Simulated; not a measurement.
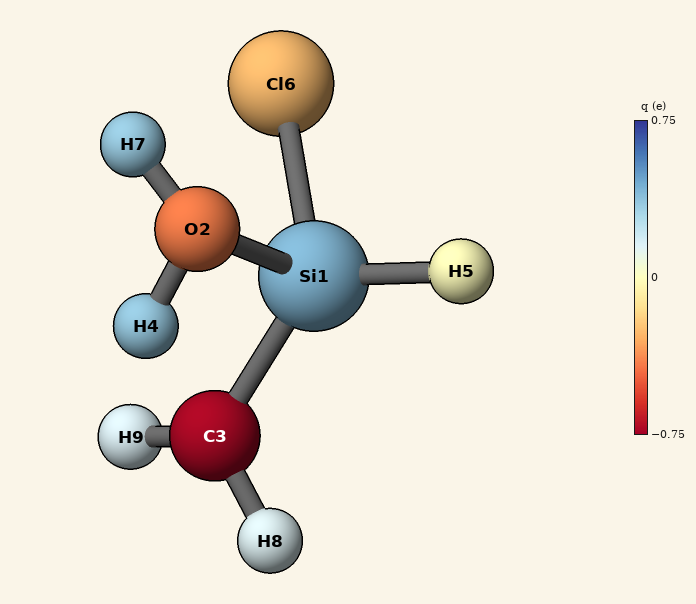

Atoms are coloured by their Mulliken charges. The computed structure is the end point of a PBE0-D4/def2-TZVP saddle-point search. Properties computed with RKS PBE0-D4/def2-TZVP.

> Which atom carries the highest charge (most positive or least negative)?

Si1 (0.40 e).

> And the lowest?

C3 (−0.72 e).

Give the Mulliken charges atom by atom.

```csv
atom,value (e)
Si1,0.40
O2,−0.41
C3,−0.72
H4,0.35
H5,−0.01
Cl6,−0.25
H7,0.34
H8,0.14
H9,0.15
```

Mulliken values depend strongly on the basis set and can even reverse the polarity of a bond.

Time and hardware: the PBE0-D4/def2-TZVP vibrational analysis behind this (9 atoms in its input) took 85 s (wall time) on 4 threads of Arm Neoverse V2. The host was shared, so the time is rough. The program was a development build.
